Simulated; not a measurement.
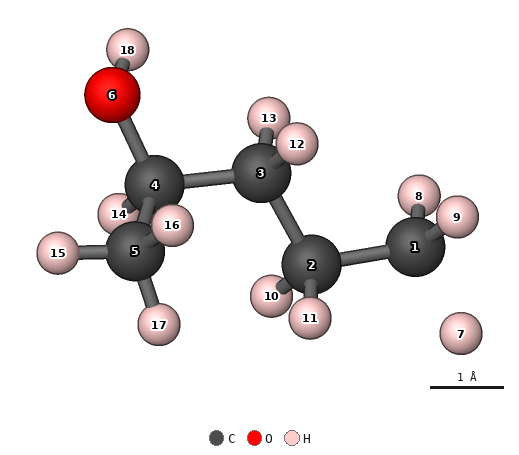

*The input geometry (ball-and-stick view, seen at an oblique angle; atoms are numbered from 1 in the order of the input). Sticks are drawn by distance; a stretched bond gets none, so the picture shows separate pieces.*

Bond lengths as drawn: C–C 1.51 to 1.52 Å, C–H 1.09 to 1.10 Å, C–O 1.42 Å and H–O 0.96 Å.

**C5H12O: single-point calculation**

C5H12O (2-pentanol), computed with r2SCAN/6-31G*, RKS.

A bond length was changed on purpose from its optimised value.

## What the program printed
```
Functional definition: r2SCAN
  name "r2SCAN"
  parameter k0 = 0.174
  parameter k1 = 0.065
  parameter a1 = 4.9479
  exchange = r2scan_x(k0 = k0, k1 = k1, a1 = a1)
  correlation = r2scan_c
2813 factors; integrals over basis functions are off by at most 9.1e-9 eV
mean field evaluation 1: about -7410.5984 eV, gradient 7.0e1 eV
mean field evaluation 2: about -7400.5397 eV, gradient 9.4e1 eV
mean field evaluation 4: about -7422.1851 eV, gradient 3.6e0 eV
mean field evaluation 8: about -7422.2030 eV, gradient 3.0e-1 eV
mean field evaluation 16: about -7422.2032 eV, gradient 1.0e-4 eV
mean field -7422.20322987 eV, -272.7609377478 hartree, gradient 1.1e-8 eV, S^2 0.000000; 0 other end points of the search recorded, 0 dependent functions left out
reference -7422.20323052 eV, -272.7609377716 hartree; 25, 25 occupied and 83, 83 virtual orbitals, 2813 factors
Total energy: -7422.20323052 eV, -272.7609377716 hartree
```

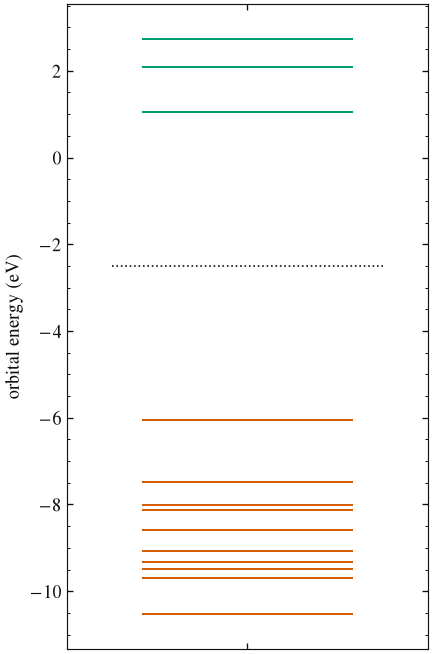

*Orbital energies near the frontier; the dotted line parts filled from empty levels, and levels within 0.02 eV of each other stand side by side.*

Highest filled −6.05 eV, lowest empty 1.06 eV, 7.11 eV apart.

This output came from the following input.

## Input file
```yaml
crystal:
  periodic: [false, false, false]
  atoms:
    - {symbol: C, position_ang: [-0.778382, 2.191381, -0.152046]}
    - {symbol: C, position_ang: [-0.430662, 0.781661, 0.294594]}
    - {symbol: C, position_ang: [0.641088, 0.141951, -0.573066]}
    - {symbol: C, position_ang: [1.119588, -1.219979, -0.092256]}
    - {symbol: C, position_ang: [0.043328, -2.280359, -0.125606]}
    - {symbol: O, position_ang: [2.176148, -1.699879, -0.909706]}
    - {symbol: H, position_ang: [-1.787470, 2.764130, 0.666550]}
    - {symbol: H, position_ang: [0.096598, 2.846011, -0.108726]}
    - {symbol: H, position_ang: [-1.142872, 2.198301, -1.183016]}
    - {symbol: H, position_ang: [-0.090522, 0.799591, 1.336864]}
    - {symbol: H, position_ang: [-1.333952, 0.163951, 0.279934]}
    - {symbol: H, position_ang: [0.282878, 0.039521, -1.604296]}
    - {symbol: H, position_ang: [1.508328, 0.815891, -0.612256]}
    - {symbol: H, position_ang: [1.477298, -1.114429, 0.945194]}
    - {symbol: H, position_ang: [0.461678, -3.245119, 0.165754]}
    - {symbol: H, position_ang: [-0.362592, -2.374269, -1.136306]}
    - {symbol: H, position_ang: [-0.771372, -2.038509, 0.558674]}
    - {symbol: H, position_ang: [2.849818, -1.016899, -0.961846]}
basis:
  gaussian:
    orbitals: 6-31G_st_-spherical.json
hamiltonian:
  xc: {name: r2SCAN}
accuracy: high
output:
  orbitals: {seedname: orbitals}
```

Run as:
```bash
dft run run.yaml --threads 1 --pin off --max-ram 3480MiB --events-out events.jsonl --progress --plain --runs-dir runs
```

## Summary

```json
{"quantity": "outcome", "value": "converged"}
{"quantity": "total energy", "value": "−272.760938 hartree"}
{"quantity": "basis functions", "value": "108"}
{"quantity": "SCF solution under orbital rotations", "value": "stable"}
{"quantity": "HOMO", "value": "−6.05 eV"}
{"quantity": "LUMO", "value": "1.06 eV"}
{"quantity": "hardware", "value": "1 thread of Intel Xeon @ 2.50GHz (Skylake/Cascade Lake), 16 GiB of memory available, shared host"}
{"quantity": "wall time", "value": "27 s"}
{"quantity": "peak memory", "value": "0.46 GiB"}
```
